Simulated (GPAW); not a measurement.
# A Au chain with one Na atom in line: relaxation, then transmission at several levels

Aim: the conductance of a Au chain with one Na atom in line after relaxation, and whether geometry, basis or functional moves it most.

Method: GPAW LCAO, PAW setups; relaxation of the junction within the symmetry of its start, lead ends held, in the first sound run; inputs show where later runs differ, in GPAW 26.7.0.

## 1. Starting point

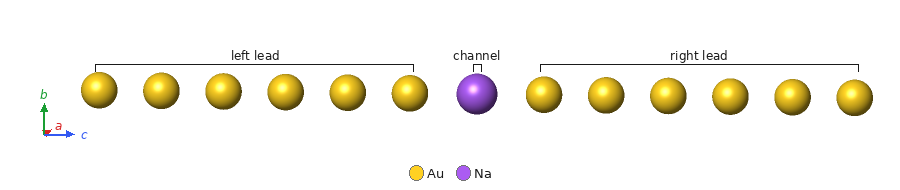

Start, viewed from the side, with the c axis across the page; gold yellow, sodium purple.

The cell holds 13 atoms: 12 Au and 1 Na. Cell: a = 9.000 Å, b = 9.000 Å, c = 34.210 Å, α = 90.0°, β = 90.0°, γ = 90.0°. Regions: left lead, 6 atoms (6 Au); channel, 1 atom (1 Na); right lead, 6 atoms (6 Au). Vacuum lies along a and b. The structure is stacked along c, and the current runs across the ab planes.

## 2. Relaxation

Transmission follows bond lengths closely, so the atoms between the held lead ends are relaxed first, within whatever symmetry the start has.

File run.py:

```python
import json
from ase import Atoms
from ase.constraints import FixAtoms
from ase.optimize import BFGS
from gpaw import GPAW, FermiDirac

device = Atoms(
    ['Au', 'Au', 'Au', 'Au', 'Au', 'Au', 'Na', 'Au', 'Au', 'Au', 'Au', 'Au', 'Au'],
    positions=[
        [4.50000, 4.50000, 1.30000],
        [4.50000, 4.50000, 3.90000],
        [4.50000, 4.50000, 6.50000],
        [4.50000, 4.50000, 9.10000],
        [4.50000, 4.50000, 11.70000],
        [4.50000, 4.50000, 14.30000],
        [4.50000, 4.50000, 17.10510],
        [4.50000, 4.50000, 19.91020],
        [4.50000, 4.50000, 22.51020],
        [4.50000, 4.50000, 25.11020],
        [4.50000, 4.50000, 27.71020],
        [4.50000, 4.50000, 30.31020],
        [4.50000, 4.50000, 32.91020]],
    cell=[[9.0, 0.0, 0.0], [0.0, 9.0, 0.0], [0.0, 0.0, 34.2102]],
    pbc=True)

device.set_constraint(FixAtoms([0, 1, 2, 3, 4, 8, 9, 10, 11, 12]))
device.calc = GPAW(mode='lcao', basis='dzp', xc='PBE', h=0.18,
                   kpts={'size': (1, 1, 3), 'gamma': True},
                   symmetry={'tolerance': 1e-3, 'extra_ids': [1, 1, 1, 1, 1, 0, 0, 0, 1, 1, 1, 1, 1]},
                   occupations=FermiDirac(0.1), maxiter=250,
                   mixer=dict(beta=0.1, nmaxold=8, weight=100.0),
                   convergence=dict(density=0.0001), txt='relax.txt')
path = []
opt = BFGS(device, maxstep=0.15)
opt.attach(lambda: path.append((device.get_potential_energy(), device.positions.tolist(), device.get_forces().tolist())))
relaxed = bool(opt.run(fmax=0.05, steps=50))
json.dump(dict(relaxed=relaxed, path=path, positions=device.positions.tolist(), moments=device.get_magnetic_moments().tolist(),
               forces=device.get_forces(apply_constraint=False).tolist()), open('result.json', 'w'))
```

On the command line:

```bash
OMP_NUM_THREADS=1 OPENBLAS_NUM_THREADS=1 python run.py
```

What it wrote:

```text
Step          Energy          fmax
BFGS:    0      -15.005719        0.404391
BFGS:    1      -15.010049        0.346213
BFGS:    2      -15.022416        0.011301
```

Wall time 74 s (1 thread of Arm Neoverse V2, shared host); peak memory 1.5 GiB.

Step by step:

| step | energy less that of the first step (eV) | largest force (eV/Å) |
| --- | --- | --- |
| 1 | 0.0000 | 0.4044 |
| 2 | -0.0045 | 0.3462 |
| 3 | -0.0176 | 0.0113 |

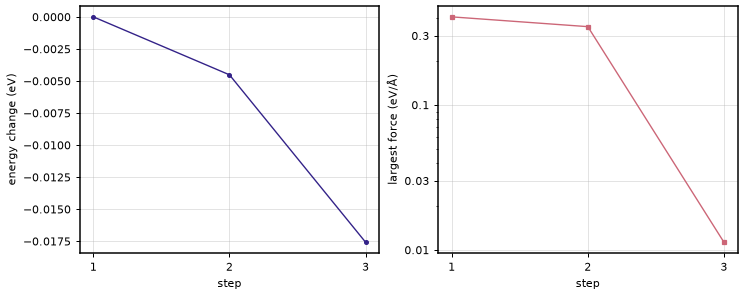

Energy and largest force along the relaxation.

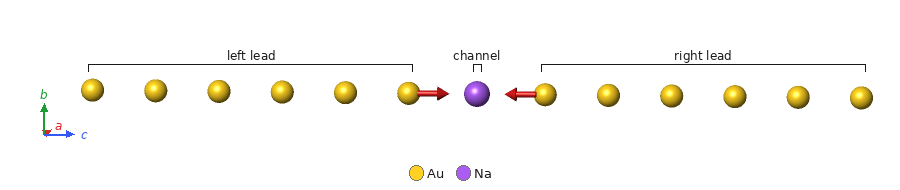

Displacements in the relaxation, exaggerated; the longest in the cell stands for 0.04 Å.

The atoms that moved most (Å):

| atom | dx | dy | dz | length |
| --- | --- | --- | --- | --- |
| Au8 | 0.000 | 0.000 | -0.040 | 0.040 |
| Au6 | 0.000 | 0.000 | 0.040 | 0.040 |

The relaxation lowered the energy of the cell by 0.0176 eV (energies extrapolated to zero smearing; the optimiser's log prints free energies). The largest force left on a free atom is 0.011 eV/Å.

## 3. Double-zeta polarised basis

Localised orbitals split the wire into layers that couple to their neighbours alone, which is what the Green's function method needs; double zeta with polarisation is the usual level for numbers.

This step: GPAW LCAO, PAW setups; Landauer transmission from Green's functions with principal layers (ASE), zero bias (GPAW 26.7.0).

File run.py:

```python
import json
import numpy as np
from ase import Atoms
from ase.transport.calculators import TransportCalculator
from gpaw import GPAW, FermiDirac
from gpaw.lcao.tools import get_lcao_hamiltonian
from scipy.linalg import eigh

# The junction with lead layers at both ends, along the third cell vector
device = Atoms(
    ['Au', 'Au', 'Au', 'Au', 'Au', 'Au', 'Na', 'Au', 'Au', 'Au', 'Au', 'Au', 'Au'],
    positions=[
        [4.50000, 4.50000, 1.30000],
        [4.50000, 4.50000, 3.90000],
        [4.50000, 4.50000, 6.50000],
        [4.50000, 4.50000, 9.10000],
        [4.50000, 4.50000, 11.70000],
        [4.50000, 4.50000, 14.34016],
        [4.50000, 4.50000, 17.10510],
        [4.50000, 4.50000, 19.87004],
        [4.50000, 4.50000, 22.51020],
        [4.50000, 4.50000, 25.11020],
        [4.50000, 4.50000, 27.71020],
        [4.50000, 4.50000, 30.31020],
        [4.50000, 4.50000, 32.91020]],
    cell=[[9.0, 0.0, 0.0], [0.0, 9.0, 0.0], [0.0, 0.0, 34.2102]],
    pbc=True)

# One principal layer of the lead: the first 3 atoms of the device
lead = Atoms(
    ['Au', 'Au', 'Au'],
    positions=[
        [4.50000, 4.50000, 1.30000],
        [4.50000, 4.50000, 3.90000],
        [4.50000, 4.50000, 6.50000]],
    cell=[[9.0, 0.0, 0.0], [0.0, 9.0, 0.0], [0.0, 0.0, 7.8]],
    pbc=True)

settings = dict(mode='lcao', basis='dzp', xc='PBE', h=0.2,
                occupations=FermiDirac(0.1), maxiter=250,
                mixer=dict(beta=0.1, nmaxold=8, weight=100.0),
                convergence=dict(density=0.0001))
energies = np.arange(-2, 2 + 1e-9, 0.025)
eta = 0.0001
n1, n2 = 1, 1
# k and -k transmit alike, so half of the mesh across the current serves
mesh = [(i, j) for i in range(n1) for j in range(n2) if (i, j) <= (-i % n1, -j % n2)]
weights = np.array([1 if (i, j) == (-i % n1, -j % n2) else 2 for i, j in mesh]) / (n1 * n2)

# [... helper functions left out ...]
fermi_lead = ground_state(lead, (1, 1, 15), 'lead.txt')
fermi_device = ground_state(device, (1, 1, 3), 'device.txt')
# [... loop over the mesh left out, but for ...]
        # Shift the lead onto the potential of the device's first layer
        shift = ((H[:, 0, 0] - H0[:, 0, 0]) / S0[0, 0]).real.mean()
# [...]
kT = 8.617333e-5 * 300
bias = [0.1, 0.2, 0.5, 1.0, 1.5, 2.0]
# [... integrals and printing left out ...]
```

What it wrote:

```text
basis functions: device 197, principal layer 45
Fermi level: lead -4.6464 eV, device -4.4450 eV; lead shifted by -0.0159 eV
largest coupling past the next layer 2.46e-07 eV, largest misfit of the first layer 0.055 eV
  E-E_F (eV)   T (one spin)  [channel counts left out]
    -2.000    2.6654e-02
    -1.975    2.7051e-02
    -1.950    2.7461e-02
    -1.925    2.7894e-02
    -1.900    2.8360e-02
    -1.875    2.8863e-02
    -1.850    2.9410e-02
    -1.825    3.0005e-02
    -1.800    3.0652e-02
    -1.775    3.1355e-02
    -1.750    3.2119e-02
    -1.725    3.2948e-02
    -1.700    3.3849e-02
    -1.675    3.4827e-02
    -1.650    3.5889e-02
    -1.625    3.7043e-02
[...]
1.825    3.3167e-01
     1.850    3.3559e-01
     1.875    3.3954e-01
     1.900    3.4351e-01
     1.925    3.4750e-01
     1.950    3.5151e-01
     1.975    3.5554e-01
     2.000    3.5958e-01
conductance at 300 K: 0.23013 G0 a cell; thermopower 4.739 uV/K
current from the zero-bias T(E) at 0.1 V: 1.7849 uA
current from the zero-bias T(E) at 0.2 V: 3.5839 uA
current from the zero-bias T(E) at 0.5 V: 9.1669 uA
current from the zero-bias T(E) at 1.0 V: 17.432 uA
current from the zero-bias T(E) at 1.5 V: 23.348 uA
current from the zero-bias T(E) at 2.0 V: 29.821 uA
```

Run time: 40 s. Hardware: 1 thread; peak memory 1.1 GiB.

Numbers from this step:

```yaml
conductance: 0.2301 G₀
largest_coupling_past_the_next_principal_layer: 2.46e-7 eV
largest_misfit_of_the_first_principal_layer: 0.05506 eV
shift_that_aligns_the_lead: -0.01595 eV
basis_functions_of_the_junction: 197
basis_functions_of_a_principal_layer: 45
transmission_at_the_fermi_level_one_spin: 0.2296
```

One spin. Table of transmission, zone mean by energy, zero at the Fermi level:

| energy (eV) | transmission, zone mean |
| --- | --- |
| -2.000 | 0.0267 |
| -1.800 | 0.0307 |
| -1.600 | 0.0383 |
| -1.400 | 0.0515 |
| -1.200 | 0.0572 |
| -1.000 | 0.164 |
| -0.800 | 0.0858 |
| -0.600 | 0.0988 |
| -0.400 | 0.214 |
| -0.275 | 0.289 |
| -0.200 | 0.277 |
| 0.000 | 0.230 |
| 0.200 | 0.209 |
| 0.400 | 0.201 |
| 0.600 | 0.203 |
| 0.800 | 0.196 |
| 1.000 | 0.227 |
| 1.200 | 0.247 |
| 1.400 | 0.270 |
| 1.600 | 0.298 |
| 1.800 | 0.328 |
| 2.000 | 0.360 |

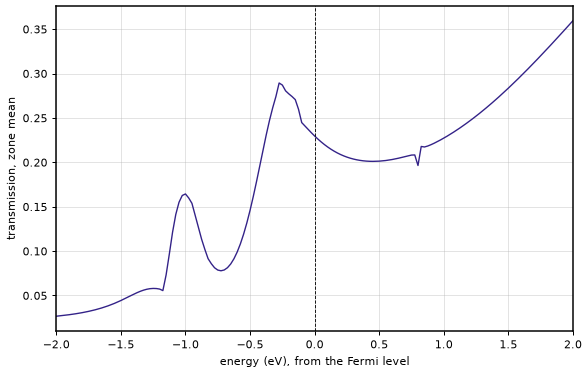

Transmission, zone mean against energy.

Not self-consistent under bias; the bias window is split evenly. Current through one cell, from the zero-bias transmission against bias:

| bias (V) | current through one cell, from the zero-bias transmission (μA) |
| --- | --- |
| 0.100 | 1.78 |
| 0.200 | 3.58 |
| 0.500 | 9.17 |
| 1.000 | 17.4 |
| 1.500 | 23.3 |
| 2.000 | 29.8 |

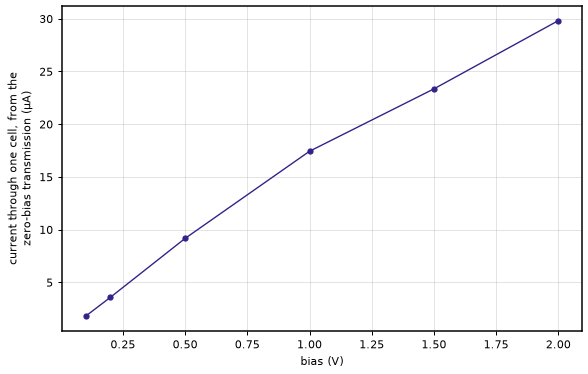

Current through one cell, from the zero-bias transmission, plotted against bias.

Transmission of the three most open eigenchannels against energy, zero at the Fermi level:

| energy (eV) | channel 1 | channel 2 = channel 3 |
| --- | --- | --- |
| -2.000 | 0.0194 | 0.00362 |
| -1.800 | 0.0228 | 0.00391 |
| -1.600 | 0.0257 | 0.00628 |
| -1.400 | 0.0268 | 0.0123 |
| -1.200 | 0.0252 | 0.0160 |
| -1.000 | 0.137 | 0.0120 |
| -0.800 | 0.0662 | 0.00914 |
| -0.600 | 0.0801 | 0.00917 |
| -0.400 | 0.193 | 0.00992 |
| -0.200 | 0.259 | 0.00910 |
| 0.000 | 0.230 | 0 |
| 0.200 | 0.209 | 0 |
| 0.400 | 0.201 | 0 |
| 0.600 | 0.203 | 0 |
| 0.800 | 0.196 | 0 |
| 1.000 | 0.227 | 0 |
| 1.200 | 0.247 | 0 |
| 1.400 | 0.270 | 0 |
| 1.600 | 0.298 | 0 |
| 1.800 | 0.328 | 0 |
| 2.000 | 0.360 | 0 |

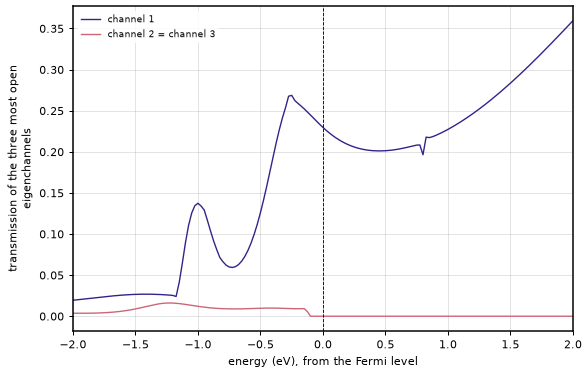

Transmission of the three most open eigenchannels against energy.

Couplings past the next layer reach 2.5e-7 eV, small enough to drop; the matrix elements of the cell's first layer differ from the bulk lead's by up to 0.055 eV. That layer keeps its own values in the calculation, and only beyond it is the lead taken as perfect. The Fermi levels of lead and junction count from different zeros of potential, one for each periodic cell; with both set to zero, the small remaining shift is what aligns them. Without spin-orbit coupling, which is large for these atoms, channel counts and T are those of the scalar-relativistic bands. By hand: G = 0.2301 × 77.48 μS = 17.8 μS, a resistance of 56.1 kΩ; at 0.1 V a linear junction would pass 1.78 μA, and the integral over the bias window gives 1.78 μA.

## 4. GPAW, szp: basis = "szp(dzp)"

One radial function a shell plus polarisation makes the matrices smaller; the question is what that costs.

run.py: that of step 3 with these lines changed.

```diff
@@ -38,3 +38,3 @@
 
-settings = dict(mode='lcao', basis='dzp', xc='PBE', h=0.2,
+settings = dict(mode='lcao', basis='szp(dzp)', xc='PBE', h=0.2,
                 occupations=FermiDirac(0.1), maxiter=250,
```

What it wrote:

```text
basis functions: device 118, principal layer 27
Fermi level: lead -4.4852 eV, device -4.2747 eV; lead shifted by -0.0150 eV
largest coupling past the next layer 2.47e-07 eV, largest misfit of the first layer 0.054 eV
  E-E_F (eV)   T (one spin)  [channel counts left out]
    -2.000    1.3657e-02
    -1.975    1.4065e-02
    -1.950    1.4483e-02
    -1.925    1.4913e-02
    -1.900    1.5358e-02
    -1.875    1.5823e-02
    -1.850    1.6310e-02
    -1.825    1.6823e-02
    -1.800    1.7365e-02
    -1.775    1.7941e-02
    -1.750    1.8554e-02
    -1.725    1.9210e-02
    -1.700    1.9915e-02
    -1.675    2.0674e-02
    -1.650    2.1497e-02
    -1.625    2.2391e-02
[...]
1.825    3.9892e-01
     1.850    4.0552e-01
     1.875    4.1219e-01
     1.900    4.1894e-01
     1.925    4.2575e-01
     1.950    4.3264e-01
     1.975    4.3959e-01
     2.000    4.4660e-01
conductance at 300 K: 0.21653 G0 a cell; thermopower 7.129 uV/K
current from the zero-bias T(E) at 0.1 V: 1.685 uA
current from the zero-bias T(E) at 0.2 V: 3.4209 uA
current from the zero-bias T(E) at 0.5 V: 9.0641 uA
current from the zero-bias T(E) at 1.0 V: 18.532 uA
current from the zero-bias T(E) at 1.5 V: 25.515 uA
current from the zero-bias T(E) at 2.0 V: 32.246 uA
```

It took 33 s on 1 thread; peak memory 1.1 GiB.

This step gave:

```
conductance                                    : 0.2165 G₀
largest coupling past the next principal layer : 2.47e-7 eV
largest misfit of the first principal layer    : 0.05401 eV
shift that aligns the lead                     : -0.01503 eV
basis functions of the junction                : 118
basis functions of a principal layer           : 27
transmission at the Fermi level (one spin)     : 0.2148
```

One spin. Table of transmission, zone mean by energy, zero at the Fermi level:

```csv
energy (eV),"transmission, zone mean"
-2.0000,0.0137
-1.7500,0.0186
-1.5000,0.0284
-1.2500,0.0592
-1.0500,0.168
-1.0000,0.159
-0.7500,0.112
-0.5000,0.240
-0.2500,0.311
0.0000,0.215
0.2500,0.193
0.5000,0.193
0.7500,0.208
1.0000,0.235
1.2500,0.273
1.5000,0.321
1.7500,0.380
2.0000,0.447
```

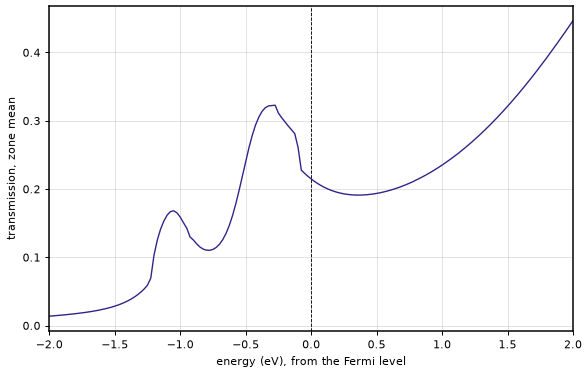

Transmission, zone mean, plotted against energy.

Not self-consistent under bias; the bias window is split evenly. The current through one cell, from the zero-bias transmission by bias:

```csv
bias (V),"current through one cell, from the zero-bias transmission (μA)"
0.100,1.69
0.200,3.42
0.500,9.06
1.000,18.5
1.500,25.5
2.000,32.2
```

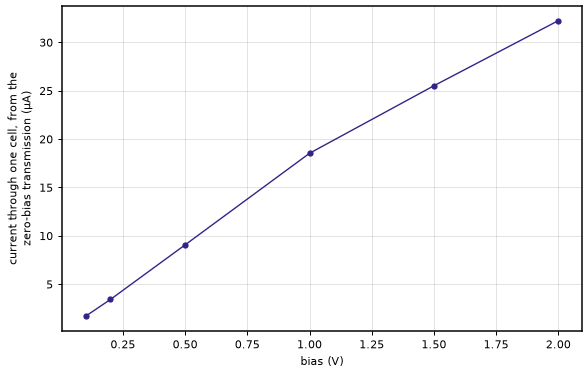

Current through one cell, from the zero-bias transmission, plotted against bias.

The transmission of the three most open eigenchannels by energy, zero at the Fermi level:

```
energy (eV)  channel 1  channel 2  channel 3
     -2.000     0.0117     9.7e-4     9.7e-4
     -1.800     0.0146    0.00137    0.00137
     -1.600     0.0184    0.00249    0.00249
     -1.400     0.0242    0.00603    0.00603
     -1.200     0.0712     0.0143     0.0143
     -1.000      0.105     0.0200     0.0200
     -0.800     0.0539     0.0195     0.0185
     -0.600      0.108     0.0190     0.0190
     -0.400      0.250     0.0230     0.0230
     -0.200      0.254     0.0221     0.0221
      0.000      0.215    2.0e-12    2.0e-12
      0.200      0.195          0          0
      0.400      0.191          0          0
      0.600      0.198          0          0
      0.800      0.213          0          0
      1.000      0.235          0          0
      1.200      0.264          0          0
      1.400      0.300          0          0
      1.600      0.343          0          0
      1.800      0.392          0          0
      2.000      0.447          0          0
```

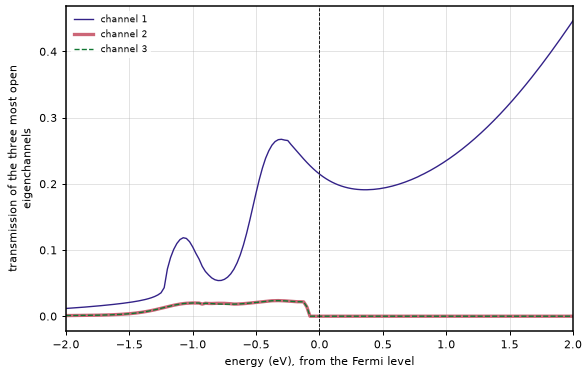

Transmission of the three most open eigenchannels, plotted against energy.

The conductance, 0.217 G₀, lies 5.9 % below that of the dzp run.

## 5. Minimal basis

One function for each valence shell of the setup, as for a first survey of a large system.

run.py: that of step 4 with these lines changed.

```diff
@@ -38,3 +38,3 @@
 
-settings = dict(mode='lcao', basis='szp(dzp)', xc='PBE', h=0.2,
+settings = dict(mode='lcao', basis='sz(dzp)', xc='PBE', h=0.2,
                 occupations=FermiDirac(0.1), maxiter=250,
```

What it wrote:

```text
basis functions: device 79, principal layer 18
Fermi level: lead -4.4268 eV, device -4.2185 eV; lead shifted by -0.0193 eV
largest coupling past the next layer 2.47e-07 eV, largest misfit of the first layer 0.049 eV
  E-E_F (eV)   T (one spin)  channels
    -2.000    2.4819e-02    3.0000
    -1.975    2.5662e-02    3.0000
    -1.950    2.6541e-02    3.0000
[...]
1.975    5.2464e-01    1.0000
     2.000    5.3179e-01    1.0000
conductance at 300 K: 0.24657 G0 a cell; thermopower 4.74 uV/K
current from the zero-bias T(E) at 0.1 V: 1.9161 uA
current from the zero-bias T(E) at 0.2 V: 3.8766 uA
current from the zero-bias T(E) at 0.5 V: 10.281 uA
current from the zero-bias T(E) at 1.0 V: 21.395 uA
current from the zero-bias T(E) at 1.5 V: 29.643 uA
current from the zero-bias T(E) at 2.0 V: 37.271 uA
```

Run time: 29 s. Hardware: 1 thread; peak memory 1 GiB.

Numbers from this step:

```
conductance                                             : 0.2466 G₀
largest misfit of the first principal layer             : 0.04881 eV
shift that aligns the lead                              : -0.01926 eV
basis functions of the junction                         : 79
basis functions of a principal layer                    : 18
transmission at the Fermi level (one spin)              : 0.2452
open channels of the lead at the Fermi level (one spin) : 1
```

One spin. Transmission, zone mean against energy, zero at the Fermi level:

```csv
energy (eV),"transmission, zone mean"
-2.0000,0.0248
-1.7500,0.0352
-1.5000,0.0529
-1.2500,0.117
-1.1000,0.167
-1.0000,0.141
-0.7500,0.104
-0.5000,0.288
-0.3500,0.360
-0.2500,0.343
0.0000,0.245
0.2500,0.232
0.5000,0.240
0.7500,0.263
1.0000,0.297
1.2500,0.342
1.5000,0.398
1.7500,0.462
2.0000,0.532
```

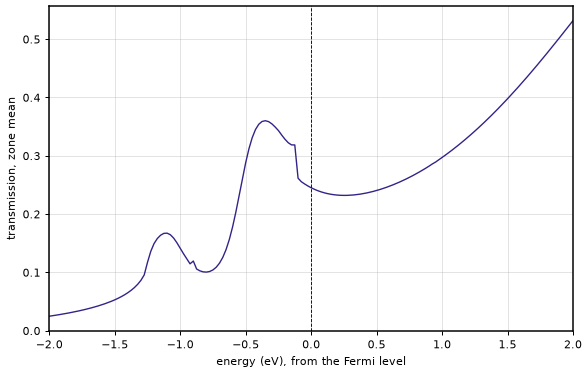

Transmission, zone mean, plotted against energy.

The conductance, 0.247 G₀, lies 7.1 % above that of the dzp run.

(Continued in part 2 of 2.)

[Logs are printed without paths, hosts, clocks, repeated set-up lines and the standing remarks that a program may print on its own settings, such as how far it seeks lower states.]

[Hosts, paths, dates, database ids (printed as entryN), source tags and the programs' standing remarks are cut or masked in the printed files.]
